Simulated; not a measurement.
# F₂GeP₂ (SMILES F[P]1(F)=[Ge]=[P]1): what the fields show

The calculation's input:

```
crystal:
  periodic: [false, false, false]
  atoms:
    - symbol: F
      position_ang: [-2.696985, -0.416976, 2.231239]
    - symbol: F
      position_ang: [-2.165128, -0.969944, -0.034414]
    - symbol: Ge
      position_ang: [0.353819, 1.063285, 1.323521]
    - symbol: P
      position_ang: [-1.675166, 0.069698, 1.089598]
    - symbol: P
      position_ang: [-1.640580, 2.070368, 0.609283]
basis:
  gaussian: {orbitals: def2-TZVPD}
hamiltonian: {xc: pbe0}
output: {forces: true, orbitals: {seedname: orbitals}}
```

Launched as:

```sh
dft run input.yaml --threads 1 --pin off --max-ram 2610MiB --events-out events.jsonl --progress --plain --runs-dir runs
```

Geometry: r2SCAN-D4/def2-SVP.

These are results of isolated molecule in a Gaussian basis; Kohn-Sham density functional theory, functional PBE0, not measurements.

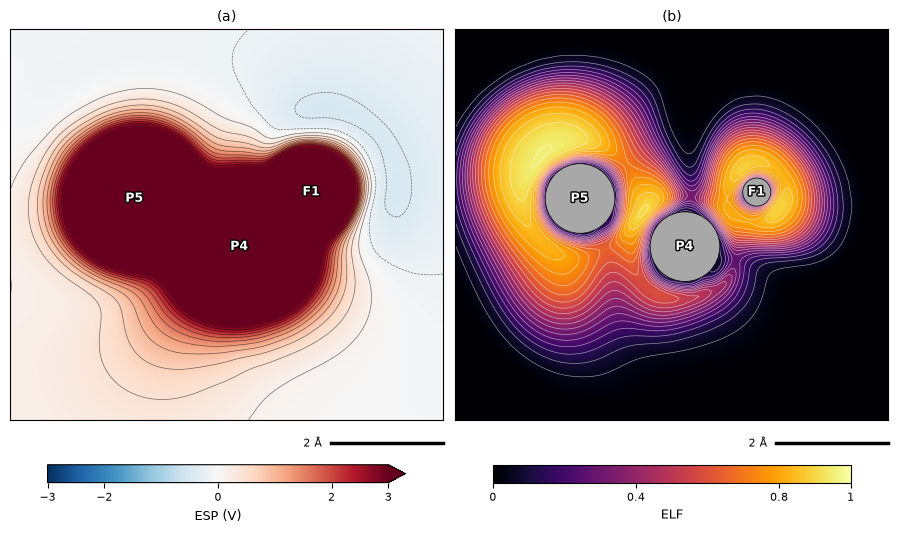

Figure 1. (a) molecular electrostatic potential; (b) electron localisation function on the plane of atoms F1, P4 and P5. Grey discs cover the atomic cores in the ELF map.

Q: Read the bonding off the picture.

A: The section cuts through F and P sites.
P–F (1.61 Å): the ELF peaks at about 0.80 between the atoms; a polar covalent bond.
P–P (2.06 Å): the ELF peaks at about 0.90 between the atoms: localised, covalent bonding.
The ELF also peaks beside F1 and P5, away from the bonds: lone-pair regions.
In this plane, outside the dense part of the molecule, the potential is most negative (−0.5 V) near F1.

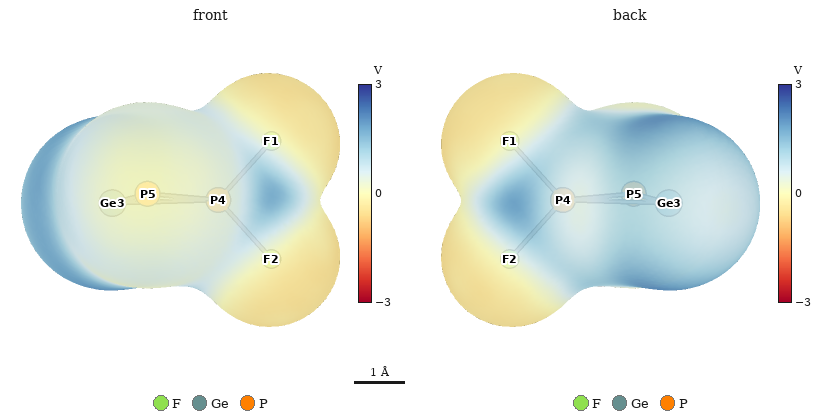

Figure 2. The molecular electrostatic potential painted on the density surface at 0.004 e/bohr³, seen from the front and from behind; the colour scale runs from red (negative) to blue (positive).

Q: Where is the surface potential most negative and most positive?

A: The most negative region (about −0.5 V) lies over F1 and F2, the most positive (about +2.0 V) over Ge3.

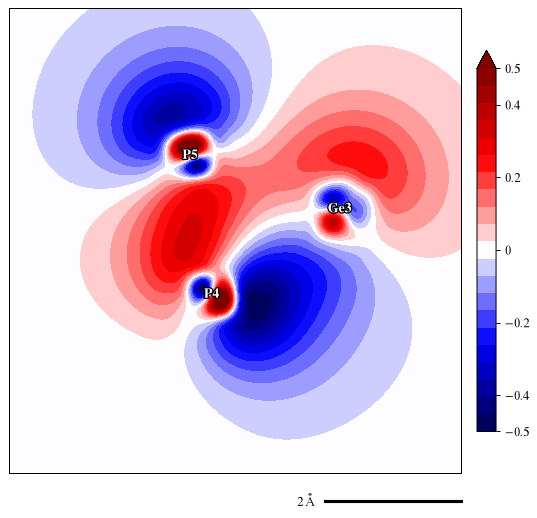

Figure 3. The HOMO on the plane of atoms Ge3, P4 and P5 (values in Å⁻³ᐟ²; the overall sign is arbitrary).

Q: Where does this orbital lie, and at what energy?

A: It lies mainly on P4 (about 35 %), P5 (about 35 %) and Ge3 (about 25 %). Its energy is −7.47 eV.

The run behind this (5 atoms in its input) needed 40 s of wall time on one thread of AMD EPYC (Zen 3). The host was shared, so the time is rough. The program was a development build.
